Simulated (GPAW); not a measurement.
**VI3 monolayer in an electric field**

How does VI3 monolayer screen a perpendicular field?

Method: GPAW, PAW setups; layer in a repeated cell with vacuum, relaxation of atoms and in-plane cell, in the first sound run; inputs show where later runs differ, in GPAW 26.7.0.

**1. Set-up**

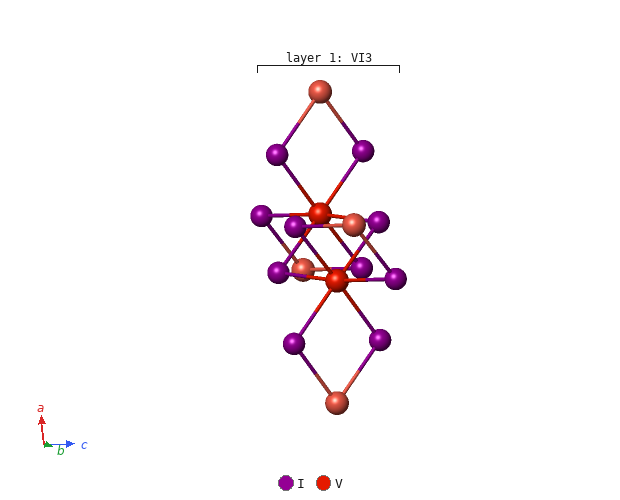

Start, viewed from the side, with the c axis across the page; iodine purple, vanadium red. Some periodic images of atoms are drawn too.

The cell holds 8 atoms: 6 I and 2 V. Cell: a = 7.232 Å, b = 7.232 Å, c = 19.298 Å, α = 90.0°, β = 90.0°, γ = 120.0°. Vacuum lies along c.

**2. Relaxation**

The atoms are relaxed first, since the surface dipole, and with it the work function, follows the positions of the outer layers.

Input file run.py:

```python
import json
import numpy as np
from ase import Atoms
from ase.filters import FrechetCellFilter
from ase.optimize import BFGS
from gpaw import GPAW, PW

slab = Atoms(
    ['I', 'I', 'I', 'V', 'V', 'I', 'I', 'I'],
    positions=[
        [4.62864, 0.00000, 8.00000],
        [-2.31432, 4.00852, 8.00000],
        [1.30181, 2.25479, 8.00000],
        [-0.00000, 4.17554, 9.64895],
        [3.61613, 2.08777, 9.64895],
        [2.60361, 0.00000, 11.29791],
        [-1.30181, 2.25479, 11.29791],
        [2.31432, 4.00852, 11.29791]],
    cell=[[7.23225, 0.0, 0.0], [-3.61612, 6.26331, 0.0], [0.0, 0.0, 19.2979]],
    pbc=[True, True, True],
    magmoms=[0.0, 0.0, 0.0, 1.0, 1.0, 0.0, 0.0, 0.0])

slab.calc = GPAW(mode=PW(600), xc='PBE', kpts={'size': (6, 6, 1), 'gamma': True},
                 occupations={'name': 'fermi-dirac', 'width': 0.05}, nbands='160%',
                 convergence={'density': 1e-05}, maxiter=200,
                 symmetry={'tolerance': 1e-3}, txt='slab.txt')
result = {}
# The in-plane cell is free; stress needs a cell that repeats along all three vectors
path = []
opt = BFGS(FrechetCellFilter(slab, mask=[1, 1, 0, 0, 0, 1]), maxstep=0.2)
opt.attach(lambda: path.append((slab.get_potential_energy(), slab.positions.tolist(), slab.get_forces().tolist())))
result['relaxed'] = bool(opt.run(fmax=0.02, steps=45))
result['path'] = path
result['cell'] = slab.cell.tolist()
print('in-plane lattice', slab.cell.cellpar().round(4)[[0, 1, 5]])
energy = slab.get_potential_energy()
fermi = slab.calc.get_fermi_level()
v = slab.calc.get_electrostatic_potential().mean((0, 1)) - fermi
n = slab.calc.get_pseudo_density().mean((0, 1))
L = slab.cell[2, 2]
z = np.arange(len(v)) * L / len(v)
low, high = slab.positions[:, 2].min(), slab.positions[:, 2].max()
below, above = np.interp([low - 5.8, high + 5.8], z, v)
slopes = [np.interp(x, z, np.gradient(v, z)) for x in (low - 5.8, high + 5.8)]
eps = np.array([[slab.calc.get_eigenvalues(k, s) for k in range(len(slab.calc.get_ibz_k_points()))]
                for s in range(slab.calc.get_number_of_spins())]) - fermi
top, bottom = eps[eps < 0].max(), eps[eps > 0].min()
dipole = slab.get_dipole_moment()[2]
print(f'energy {energy:.4f} eV, Fermi level {fermi:.4f} eV, dipole {dipole:.5f} e A')
print(f'potential 5.8 A off the faces, from the Fermi level: lower {below:.4f} eV, upper {above:.4f} eV')
print(f'slope of the potential there: lower {slopes[0]:.5f}, upper {slopes[1]:.5f} eV/A')
print(f'nearest levels on the mesh: {top:.4f} and {bottom:.4f} eV')
print('magnetic moment', round(slab.get_magnetic_moment(), 3))
result.update(energy=energy, fermi=fermi, dipole=dipole, below=below, above=above, slopes=slopes, edges=[top, bottom],
              z=z.tolist(), v=v.tolist(), n=n.tolist(), positions=slab.positions.tolist(),
              forces=slab.get_forces(apply_constraint=False).tolist(), moments=slab.get_magnetic_moments().tolist())
json.dump(result, open('result.json', 'w'))
```

Command:

```console
$ OMP_NUM_THREADS=1 OPENBLAS_NUM_THREADS=1 python run.py
```

The log of the run:

```text
Step          Energy          fmax
BFGS:    0      -29.829652        0.573423
BFGS:    1      -29.864814        0.526423
BFGS:    2      -30.032693        0.134471
BFGS:    3      -30.038110        0.053418
BFGS:    4      -30.038468        0.051494
BFGS:    5      -30.039612        0.055031
BFGS:    6      -30.041099        0.052412
BFGS:    7      -30.042520        0.032013
BFGS:    8      -30.043000        0.019688
in-plane lattice [  7.1343   7.1343 120.    ]
energy -30.0111 eV, Fermi level -2.3471 eV, dipole 0.00082 e A
potential 5.8 A off the faces, from the Fermi level: lower 5.3226 eV, upper 5.3223 eV
slope of the potential there: lower 0.00002, upper 0.00011 eV/A
nearest levels on the mesh: -0.0323 and 0.0267 eV
magnetic moment 4.0
```

Run time: 76 min. Hardware: 1 thread of Arm Neoverse V2, shared host; peak memory 1.6 GiB.

Numbers from this step:

```
dipole along the normal                    : 8.17e-4 e·Å
levels nearest the Fermi level on the mesh : -0.03233, 0.02667 eV from the Fermi level
site moments                               : -0.05857, -0.05857, -0.05857, 1.938, 1.938, -0.05857, -0.05857, -0.05857 μB
sum of the site moments                    : 3.524 μB
```

Electrostatic potential energy of an electron (without an applied field's), less the Fermi level, planar mean against z:

| z (Å) | electrostatic potential energy of an electron (without an applied field's), less the Fermi level, planar mean (eV) |
| --- | --- |
| 0 | 5.32 |
| 2 | 5.32 |
| 4 | 5.32 |
| 6 | 5.20 |
| 8 | -14.2 |
| 10 | -1.96 |
| 12 | -0.138 |
| 14 | 5.31 |
| 16 | 5.32 |
| 18 | 5.32 |

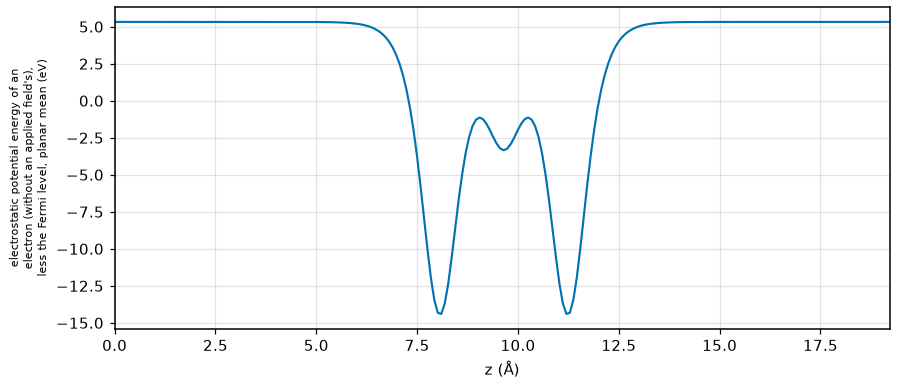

Electrostatic potential energy of an electron (without an applied field's), less the Fermi level, planar mean, plotted against z.

The pseudo valence density, planar mean oscillates, so the rows of the table below give means over windows of 1.03 Å about each position, cut where the curve ends. Its maxima inside the range that stand out by 2 % of the span (Å: e/Å³): 7.6: 0.261, 8.6: 0.296, 9.6: 0.720, 10.7: 0.296, 11.7: 0.261. Its minima: 8.1: 0.132, 9.0: 0.249, 10.3: 0.249, 11.2: 0.132.

Table of pseudo valence density, planar mean by z; means over each step:

| z (Å) | pseudo valence density, planar mean (e/Å³) |
| --- | --- |
| 3.60 | 7.7e-6 |
| 4.63 | 1.6e-4 |
| 5.66 | 0.00329 |
| 6.69 | 0.0619 |
| 7.72 | 0.198 |
| 8.75 | 0.275 |
| 9.78 | 0.502 |
| 10.81 | 0.234 |
| 11.84 | 0.191 |
| 12.87 | 0.0303 |
| 13.90 | 0.00149 |
| 14.93 | 7.2e-5 |

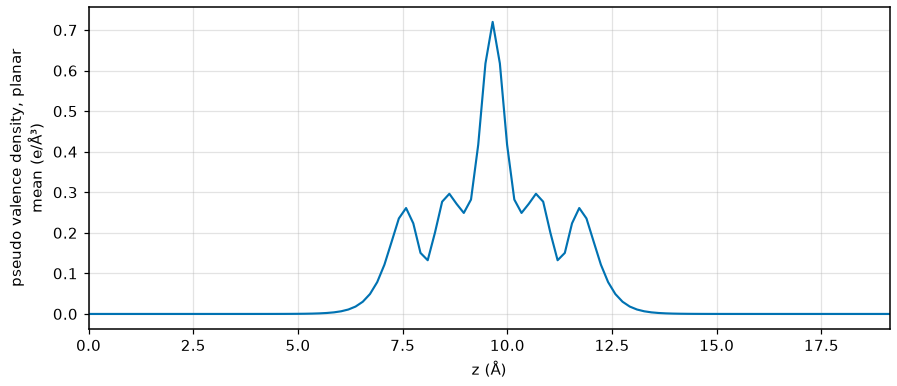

Pseudo valence density, planar mean, plotted against z.

Site moment by atom:

| atom | site moment (μB) |
| --- | --- |
| I1 | -0.06 |
| I2 | -0.06 |
| I3 | -0.06 |
| V4 | 1.94 |
| V5 | 1.94 |
| I6 | -0.06 |
| I7 | -0.06 |
| I8 | -0.06 |

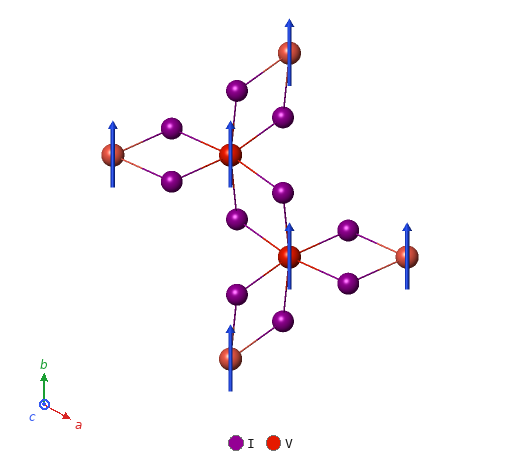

Site moment as arrows, the longest 1.94 μB. Up and down stand for the sign. Arrows give size and sign along the axis of quantisation, drawn up and down the page. Some periodic images of atoms are drawn too.

The relaxation lowered the energy of the cell by 0.225 eV (energies extrapolated to zero smearing; the optimiser's log prints free energies). The largest force left on a free atom is 0.0086 eV/Å.

**3. The slab's potential**

With the geometry fixed, the planar mean of the potential gives the vacuum level on each side.

This step: GPAW, PAW setups; slab in vacuum (GPAW 26.7.0).

The cell differs from the one that the last finished run ended in (c 19.298 → 19.184 Å).

Input file run.py:

```python
import json
import numpy as np
from ase import Atoms
from gpaw import GPAW, PW

slab = Atoms(
    ['I', 'I', 'I', 'V', 'V', 'I', 'I', 'I'],
    positions=[
        [4.49674, 0.00000, 8.00000],
        [-2.24837, 3.89429, 8.00000],
        [1.31880, 2.28421, 8.00000],
        [0.00000, 4.11901, 9.59201],
        [3.56717, 2.05950, 9.59201],
        [2.63759, 0.00000, 11.18403],
        [-1.31880, 2.28421, 11.18403],
        [2.24837, 3.89429, 11.18403]],
    cell=[[7.13433, 0.0, 0.0], [-3.56716, 6.17851, 0.0], [0.0, 0.0, 19.184]],
    pbc=[True, True, False],
    magmoms=[0.0, 0.0, 0.0, 1.0, 1.0, 0.0, 0.0, 0.0])

slab.calc = GPAW(mode=PW(400), xc='PBE', kpts={'size': (6, 6, 1), 'gamma': True},
                 occupations={'name': 'fermi-dirac', 'width': 0.05}, nbands='160%',
                 convergence={'density': 1e-05}, maxiter=200,
                 poissonsolver={'dipolelayer': 'xy'},
                 symmetry={'tolerance': 1e-3}, txt='slab.txt')
result = {}
energy = slab.get_potential_energy()
fermi = slab.calc.get_fermi_level()
v = slab.calc.get_electrostatic_potential().mean((0, 1)) - fermi
n = slab.calc.get_pseudo_density().mean((0, 1))
L = slab.cell[2, 2]
z = np.arange(len(v)) * L / len(v)
low, high = slab.positions[:, 2].min(), slab.positions[:, 2].max()
below, above = np.interp([low - 5.8, high + 5.8], z, v)
slopes = [np.interp(x, z, np.gradient(v, z)) for x in (low - 5.8, high + 5.8)]
eps = np.array([[slab.calc.get_eigenvalues(k, s) for k in range(len(slab.calc.get_ibz_k_points()))]
                for s in range(slab.calc.get_number_of_spins())]) - fermi
top, bottom = eps[eps < 0].max(), eps[eps > 0].min()
dipole = slab.get_dipole_moment()[2]
print(f'energy {energy:.4f} eV, Fermi level {fermi:.4f} eV, dipole {dipole:.5f} e A')
print(f'potential 5.8 A off the faces, from the Fermi level: lower {below:.4f} eV, upper {above:.4f} eV')
print(f'slope of the potential there: lower {slopes[0]:.5f}, upper {slopes[1]:.5f} eV/A')
print(f'nearest levels on the mesh: {top:.4f} and {bottom:.4f} eV')
print('magnetic moment', round(slab.get_magnetic_moment(), 3))
result.update(energy=energy, fermi=fermi, dipole=dipole, below=below, above=above, slopes=slopes, edges=[top, bottom],
              z=z.tolist(), v=v.tolist(), n=n.tolist(), positions=slab.positions.tolist(),
              forces=slab.get_forces(apply_constraint=False).tolist(), moments=slab.get_magnetic_moments().tolist())
json.dump(result, open('result.json', 'w'))
```

The log of the run:

```text
energy -29.9691 eV, Fermi level -2.3279 eV, dipole 0.00149 e A
potential 5.8 A off the faces, from the Fermi level: lower 5.3229 eV, upper 5.3189 eV
slope of the potential there: lower -0.00004, upper 0.00004 eV/A
nearest levels on the mesh: -0.0319 and 0.0265 eV
magnetic moment 4.0
```

The job ended after 6.5 min (1 thread; peak memory 0.67 GiB).

This step gave:

- dipole along the normal: 0.001494 e·Å
- levels nearest the Fermi level on the mesh: -0.03194, 0.02648 eV from the Fermi level
- upper work function: 5.319 eV
- lower work function: 5.323 eV
- site moments: -0.05856, -0.05856, -0.05856, 1.936, 1.936, -0.05856, -0.05856, -0.05856 μB
- sum of the site moments: 3.520 μB

Electrostatic potential energy of an electron (without an applied field's), less the Fermi level, planar mean against z:

| z (Å) | electrostatic potential energy of an electron (without an applied field's), less the Fermi level, planar mean (eV) |
| --- | --- |
| 0 | 5.32 |
| 2 | 5.32 |
| 4 | 5.32 |
| 6 | 5.17 |
| 8 | -14.4 |
| 10 | -1.67 |
| 12 | 0.623 |
| 14 | 5.31 |
| 16 | 5.32 |
| 18 | 5.32 |

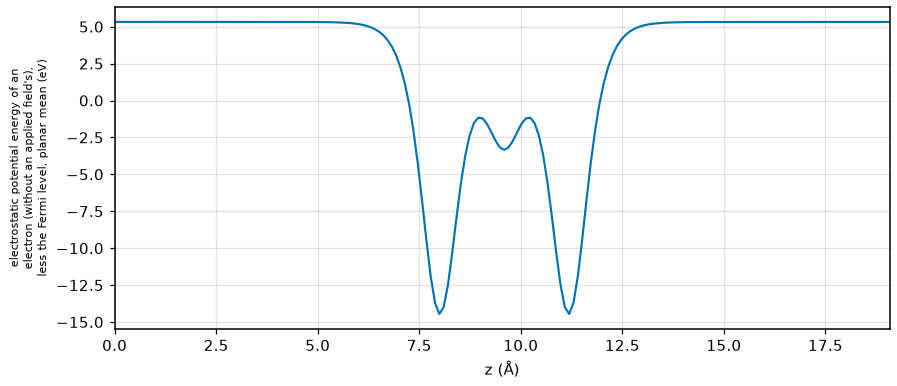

Electrostatic potential energy of an electron (without an applied field's), less the Fermi level, planar mean against z.

The pseudo valence density, planar mean oscillates, so the rows of the table below give means over windows of 1.07 Å about each position, cut where the curve ends. Its maxima inside the range that stand out by 2 % of the span (Å: e/Å³): 7.5: 0.258, 8.5: 0.297, 9.6: 0.720, 10.7: 0.297, 11.7: 0.258. Its minima: 7.9: 0.145, 9.0: 0.250, 10.2: 0.250, 11.3: 0.145.

The pseudo valence density, planar mean by z; means over each step:

| z (Å) | pseudo valence density, planar mean (e/Å³) |
| --- | --- |
| 3.74 | 1.4e-5 |
| 4.81 | 3.3e-4 |
| 5.88 | 0.00785 |
| 6.95 | 0.123 |
| 8.02 | 0.212 |
| 9.09 | 0.400 |
| 10.16 | 0.374 |
| 11.23 | 0.209 |
| 12.30 | 0.108 |
| 13.37 | 0.00632 |
| 14.44 | 2.7e-4 |
| 15.51 | 1.2e-5 |

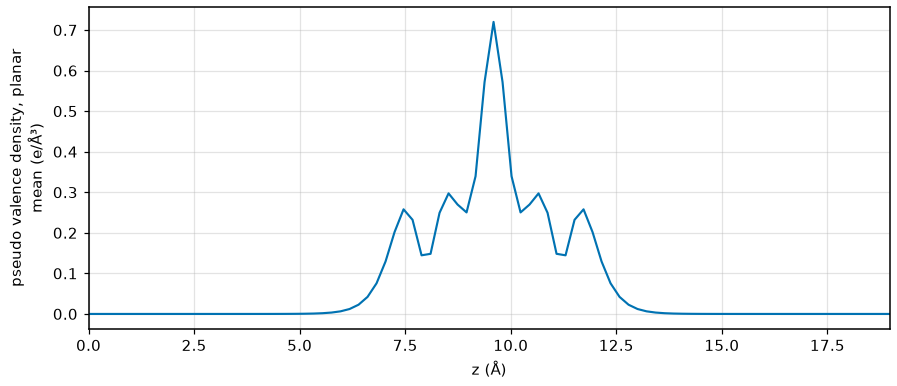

Pseudo valence density, planar mean, plotted against z.

The potential is flat to 4.2e-5 eV/Å where it is read, so the vacuum is wide enough.

**4. Field on**

A uniform field along the normal polarises the slab; the atoms stay fixed, so this is the electronic response alone.

run.py: that of step 3 with these lines changed.

```diff
@@ -4,2 +4,3 @@
 from gpaw import GPAW, PW
+from gpaw.external import ConstantElectricField
 
@@ -24,2 +25,3 @@
                  poissonsolver={'dipolelayer': 'xy'},
+                 external=ConstantElectricField(-0.2, [0, 0, 1]),
                  symmetry={'tolerance': 1e-3}, txt='slab.txt')
```

The log of the run:

```text
energy -29.9953 eV, Fermi level -2.3292 eV, dipole -0.26177 e A
potential 5.8 A off the faces, from the Fermi level: lower 4.7859 eV, upper 5.8605 eV
slope of the potential there: lower -0.00003, upper 0.00005 eV/A
nearest levels on the mesh: -0.0316 and 0.0258 eV
magnetic moment 4.0
```

Wall time 20 min (1 thread); peak memory 1.1 GiB.

Numbers from this step:

| Property | Result |
| --- | --- |
| dipole along the normal | -0.2618 e·Å |
| levels nearest the Fermi level on the mesh | -0.03160, 0.02576 eV from the Fermi level |
| site moments | -0.06138, -0.06143, -0.06143, 1.936, 1.936, -0.05578, -0.05583, -0.05583 μB |
| potential below the slab, the applied field's own ramp left out | 4.786 eV from the Fermi level |
| potential above the slab, the applied field's own ramp left out | 5.861 eV from the Fermi level |

Electrostatic potential energy of an electron (without an applied field's), less the Fermi level, planar mean against z:

| z (Å) | electrostatic potential energy of an electron (without an applied field's), less the Fermi level, planar mean (eV) |
| --- | --- |
| 0 | 5.32 |
| 1 | 4.79 |
| 2 | 4.79 |
| 3 | 4.79 |
| 4 | 4.79 |
| 5 | 4.78 |
| 6 | 4.65 |
| 7 | 2.06 |
| 8 | -14.7 |
| 9 | -1.29 |
| 10 | -1.60 |
| 11 | -12.5 |
| 12 | 1.06 |
| 13 | 5.59 |
| 14 | 5.84 |
| 15 | 5.86 |
| 16 | 5.86 |
| 17 | 5.86 |
| 18 | 5.86 |
| 19 | 5.60 |

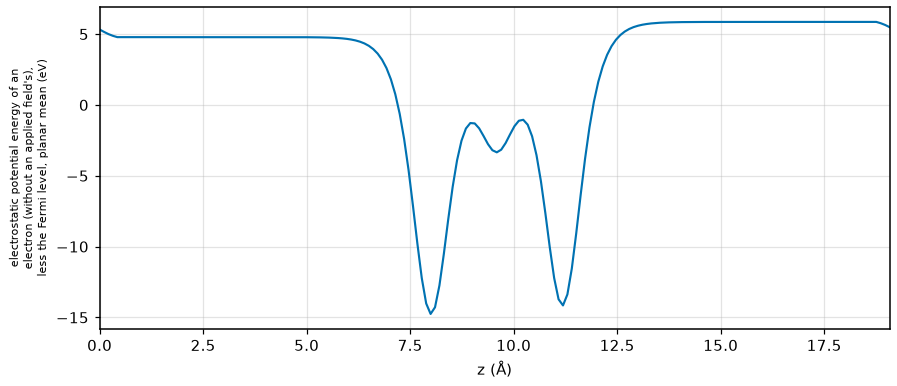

Electrostatic potential energy of an electron (without an applied field's), less the Fermi level, planar mean, plotted against z.

Force by atom:

| atom | x (eV/Å) | y (eV/Å) | z (eV/Å) | size |
| --- | --- | --- | --- | --- |
| I1 | -0.0134 | 0.0000 | 0.0153 | 0.0203 |
| I2 | 0.0064 | -0.0113 | 0.0157 | 0.0204 |
| I3 | 0.0063 | 0.0113 | 0.0157 | 0.0204 |
| V4 | 0.0000 | 0.0001 | -0.0753 | 0.0753 |
| V5 | -0.0001 | -0.0001 | -0.0753 | 0.0753 |
| I6 | -0.0164 | 0.0000 | 0.0351 | 0.0387 |
| I7 | 0.0086 | -0.0144 | 0.0347 | 0.0386 |
| I8 | 0.0085 | 0.0145 | 0.0347 | 0.0386 |

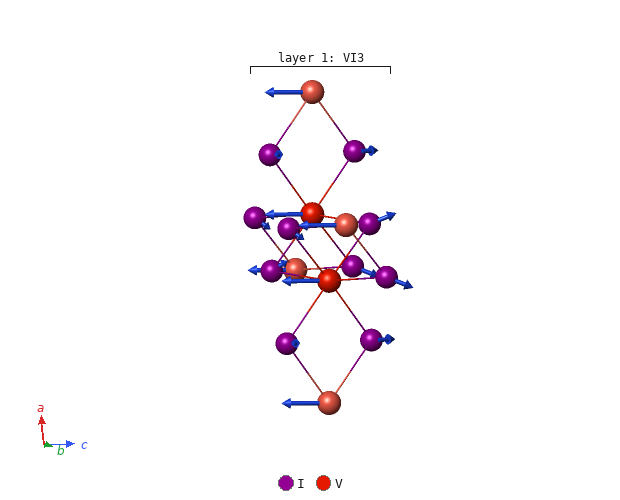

Force as arrows, the longest 0.0753 eV/Å. Some periodic images of atoms are drawn too.

The dipole is now -0.262 e Å, against 0.0015 in the run without a field.

**5. Field on**

run.py: that of step 4 with these lines changed.

```diff
@@ -25,3 +25,3 @@
                  poissonsolver={'dipolelayer': 'xy'},
-                 external=ConstantElectricField(-0.2, [0, 0, 1]),
+                 external=ConstantElectricField(-0.1, [0, 0, 1]),
                  symmetry={'tolerance': 1e-3}, txt='slab.txt')
```

The log of the run:

```text
energy -29.9757 eV, Fermi level -2.3282 eV, dipole -0.13086 e A
potential 5.8 A off the faces, from the Fermi level: lower 5.0529 eV, upper 5.5901 eV
slope of the potential there: lower -0.00004, upper 0.00005 eV/A
nearest levels on the mesh: -0.0318 and 0.0259 eV
magnetic moment 4.0
```

Wall time 21 min (1 thread); peak memory 1.1 GiB.

This step gave:

```
dipole along the normal                                         : -0.1309 e·Å
levels nearest the Fermi level on the mesh                      : -0.03180, 0.02588 eV from the Fermi level
site moments                                                    : -0.05994, -0.05999, -0.05999, 1.936, 1.936, -0.05714, -0.05719, -0.05719 μB
potential below the slab, the applied field's own ramp left out : 5.053 eV from the Fermi level
potential above the slab, the applied field's own ramp left out : 5.590 eV from the Fermi level
```

Table of electrostatic potential energy of an electron (without an applied field's), less the Fermi level, planar mean by z:

| z (Å) | electrostatic potential energy of an electron (without an applied field's), less the Fermi level, planar mean (eV) |
| --- | --- |
| 0 | 5.32 |
| 1 | 5.05 |
| 2 | 5.05 |
| 3 | 5.05 |
| 4 | 5.05 |
| 5 | 5.05 |
| 6 | 4.91 |
| 7 | 2.29 |
| 8 | -14.6 |
| 9 | -1.24 |
| 10 | -1.64 |
| 11 | -12.7 |
| 12 | 0.842 |
| 13 | 5.33 |
| 14 | 5.58 |
| 15 | 5.59 |
| 16 | 5.59 |
| 17 | 5.59 |
| 18 | 5.59 |
| 19 | 5.46 |

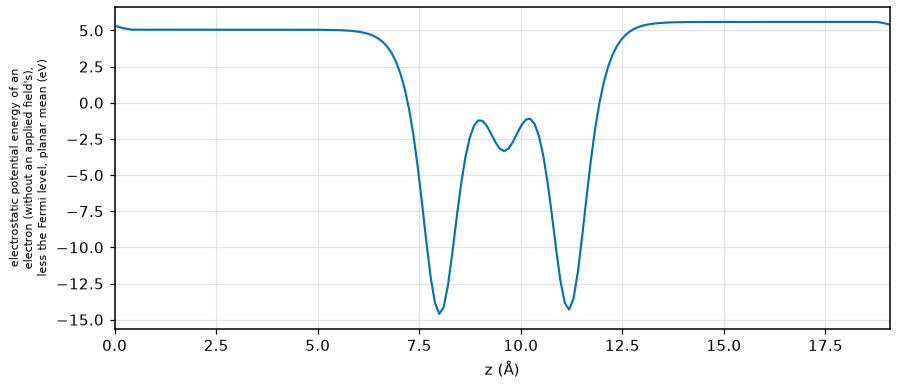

Electrostatic potential energy of an electron (without an applied field's), less the Fermi level, planar mean, plotted against z.

The dipole is now -0.131 e Å, against 0.0015 in the run without a field.

**6. In a field**

run.py: that of step 5 with these lines changed.

```diff
@@ -25,3 +25,3 @@
                  poissonsolver={'dipolelayer': 'xy'},
-                 external=ConstantElectricField(-0.1, [0, 0, 1]),
+                 external=ConstantElectricField(-0.05, [0, 0, 1]),
                  symmetry={'tolerance': 1e-3}, txt='slab.txt')
```

The log of the run:

```text
energy -29.9708 eV, Fermi level -2.3280 eV, dipole -0.06543 e A
potential 5.8 A off the faces, from the Fermi level: lower 5.1868 eV, upper 5.4554 eV
slope of the potential there: lower -0.00004, upper 0.00004 eV/A
nearest levels on the mesh: -0.0318 and 0.0259 eV
magnetic moment 4.0
```

Wall time 21 min (1 thread); peak memory 1.1 GiB.

[end of part 1 of 2]

[Logs are printed without paths, hosts, clocks, repeated set-up lines and the standing remarks that a program may print on its own settings, such as how far it seeks lower states.]

[Hosts, paths, dates, database ids (printed as entryN), source tags and the programs' standing remarks are cut or masked in the printed files.]
